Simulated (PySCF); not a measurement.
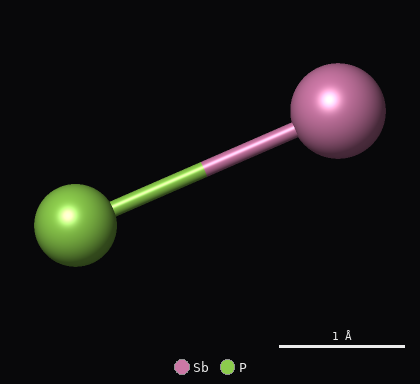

A diatomic species, drawn at its B97-3/def2-SVPD (UKS) bond length. State: charge −1, doublet. Singly occupied orbitals: π↑. Program: PySCF 2.14.0; Sb def2-SVPD with ECP28, P def2-SVPD; scalar-relativistic core potentials.

Give the equilibrium distance, the harmonic wavenumber and the dissociation energy to ground-configuration atoms with B97-3/def2-SVPD (UKS); r2SCAN/def2-SVPD (UKS).

The species is SbP(-).

```json
{"level": "B97-3/def2-SVPD (UKS)", "r_e (Å)": "2.294", "ω_e (cm⁻¹)": "459", "D_e (eV)": "3.91"}
{"level": "r2SCAN/def2-SVPD (UKS)", "r_e (Å)": "2.296", "ω_e (cm⁻¹)": "453", "D_e (eV)": "3.80"}
```
